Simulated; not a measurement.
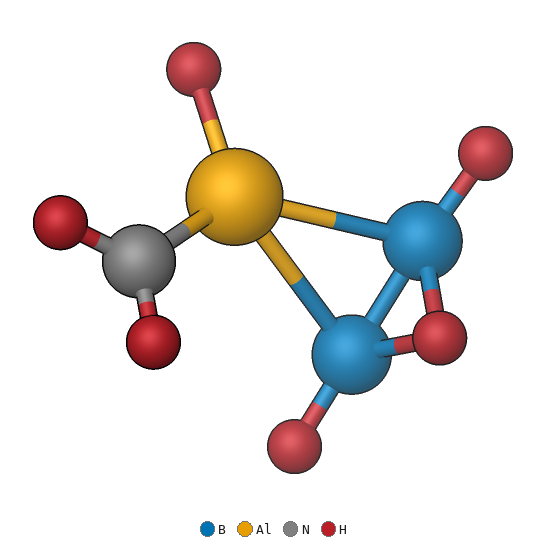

The picture shows the input geometry.

Input file:

```yaml
crystal:
  periodic: [false, false, false]
  atoms:
    - {symbol: B, position_ang: [-1.063882, 0.269381, -1.421753]}
    - {symbol: B, position_ang: [0.316257, -0.190491, -1.560456]}
    - {symbol: Al, position_ang: [-0.440582, -0.416594, 0.606882]}
    - {symbol: N, position_ang: [0.907720, -0.006587, 1.672088]}
    - {symbol: H, position_ang: [-2.161267, 0.699894, -1.363102]}
    - {symbol: H, position_ang: [-0.030081, 1.102676, -1.599825]}
    - {symbol: H, position_ang: [1.466622, -0.449412, -1.592558]}
    - {symbol: H, position_ang: [-1.610677, -1.286841, 1.220729]}
    - {symbol: H, position_ang: [1.719672, 0.526885, 1.407245]}
    - {symbol: H, position_ang: [0.979322, -0.299912, 2.633648]}
basis:
  gaussian: {orbitals: "6-31G*"}
hamiltonian: {xc: {name: PBE}, dispersion: d4}
md: {timestep: 1 fs, n_steps: 20, ensemble: nve, temperature: 700, initial_velocities: maxwell_boltzmann, seed: 467}
```

Command:

```sh
dft run in.yaml --threads 2 --pin off --events-out ev --progress --plain --max-ram 4352MiB
```

What the program printed (its end):

```
mean field -9527.32175538 eV, -350.1226166597 hartree, gradient 1.5e-5 eV, S^2 0.000000; 1 other end points of the search recorded, 0 dependent functions left out
the calculation of the forces begins
reference -9527.32179930 eV, -350.1226182738 hartree; 18, 18 occupied and 58, 58 virtual orbitals, 938 factors
md step    20: t =    20.00 fs  T =   262.1 K  F+E_penalty+E_count = -9527.49445204 eV  E_kin = 0.271011 eV  conserved = -9527.22344147 eV  (28 SCF iters, 5 dispersion substeps)
Total energy: -9527.49449596 eV, -350.1289647588 hartree
Atom 0 at    -1.077838     0.320106    -1.411068 Å, force    -1.841132     1.161088     0.156438 eV/Å
Atom 1 at     0.262432    -0.234521    -1.475347 Å, force     1.617427    -1.144973    -0.542005 eV/Å
Atom 2 at    -0.426792    -0.434401     0.546276 Å, force     0.049535    -0.870384     1.451484 eV/Å
Atom 3 at     0.947963    -0.004806     1.689149 Å, force     0.709883     0.930831    -4.822187 eV/Å
Atom 4 at    -2.106025     1.008383    -1.212680 Å, force     0.993549    -0.804441    -0.343710 eV/Å
Atom 5 at     0.069466     1.027916    -1.491595 Å, force     0.142504     0.803934    -0.151033 eV/Å
Atom 6 at     1.404776    -0.660582    -1.337512 Å, force    -0.736757     0.299097    -0.236853 eV/Å
Atom 7 at    -1.475740    -1.581356     1.101194 Å, force     0.274344     0.480797    -0.120607 eV/Å
Atom 8 at     1.537655     0.820375     1.394747 Å, force    -0.568211    -1.032906     0.510987 eV/Å
Atom 9 at     0.732012     0.058645     2.609848 Å, force    -0.641143     0.176957     4.097487 eV/Å
Dipole moment:     0.133294     0.472913     0.178893 e Å
```

The run converged.

The run behind this (10 atoms in its input) needed 24 s of wall time on 2 threads of Arm Neoverse V2. The host was shared with other jobs. The program was a development build.
